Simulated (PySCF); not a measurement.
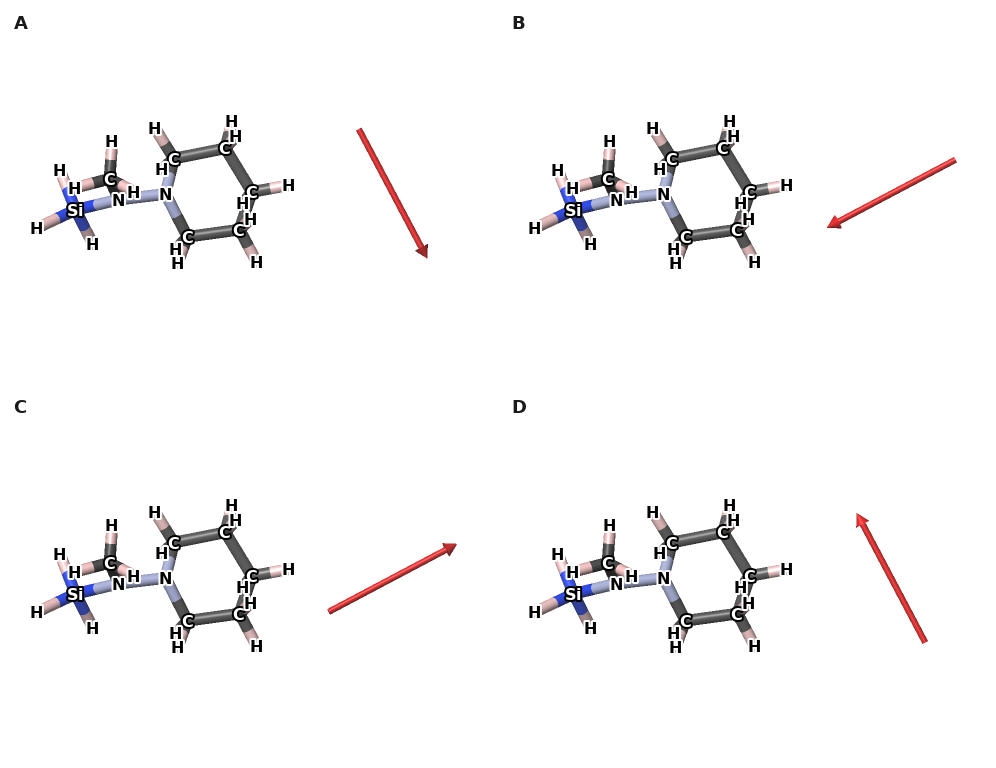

The same molecule four times, each with an arrow. Computed geometry: GFN2-xTB optimisation. No frequency run is at hand to confirm it as a minimum. Method: PBE0/pcSseg-1, gas phase (PySCF 2.14.0).

Which arrow points along the dipole moment, from the negative to the positive end?

C. The dipole moment is 0.63 D.

The geometry is semi-empirical. Around Si such bond lengths and angles can be off by a tenth of an ångström or more and by several degrees, and values that hang on the shape move with them.

The PBE0/pcSseg-1 NMR shielding run behind this (25 atoms in its input) took 53 s (wall time) on one thread of Arm Neoverse V1, with a peak memory of 1.2 GiB. The host was shared with other jobs.
